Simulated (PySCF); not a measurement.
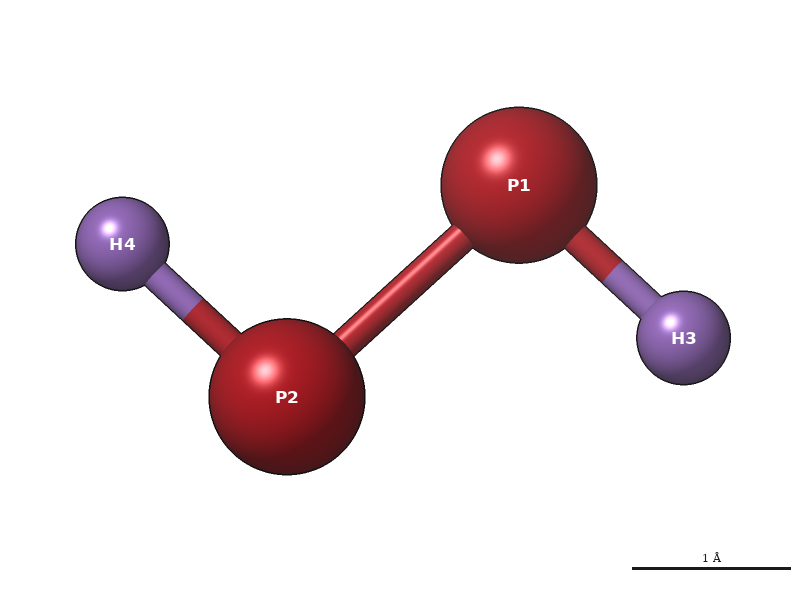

Orthographic view with a scale bar. Computed geometry: PBE0/def2-TZVP optimisation.

Write Cartesian coordinates in Å in the frame of the picture: x to the right, y up, z towards the viewer, origin at the mean of the atomic positions.

```xyz
4
P2H2
P    0.74   0.67  -0.16
P   -0.74  -0.67   0.16
H    1.78  -0.30  -0.05
H   -1.78   0.30   0.05
```

Run time: the run behind this (4 atoms in its input) needed 16 s (wall time) on 2 threads of Arm Neoverse V2. The host was shared, so the time is rough.
